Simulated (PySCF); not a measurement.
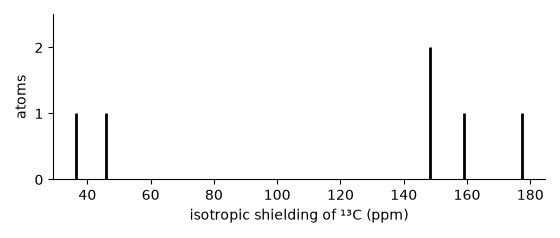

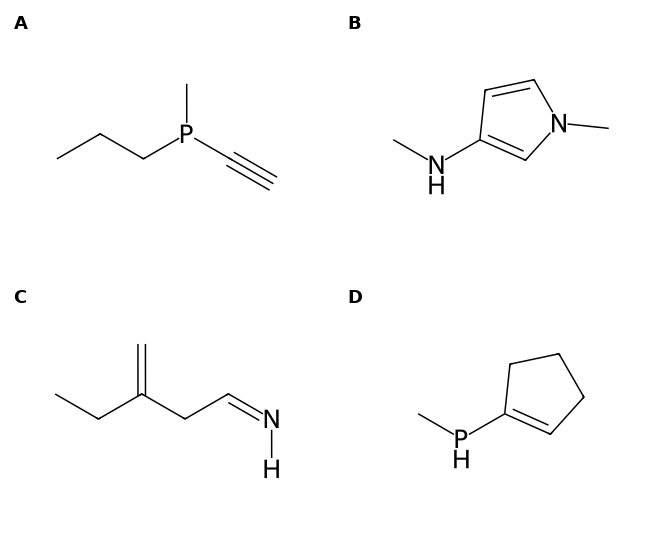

The sticks are computed shieldings of one of the molecules, for one fixed geometry (GFN2-xTB) with near-equal lines merged to their mean. Low shielding means a high chemical shift. Method: GIAO PBE0/pcSseg-1 NMR shielding, non-relativistic, gas phase (PySCF 2.14.0).

Question: Which molecule gives this pattern?

Answer: D, `CPC1=CCCC1`. Its 6 C atoms give lines at 36.3, 45.7, 148.2 (2 atoms), 159.2, 177.5 ppm.

The geometry is semi-empirical. Around P such bond lengths and angles can be off by a tenth of an ångström or more and by several degrees, and values that hang on the shape move with them.

Cost: 4 timed runs behind this (PBE0/pcSseg-1 NMR shielding; inputs of 18 atoms) took 68 to 92 s of wall time each, on one thread (processor not recorded).
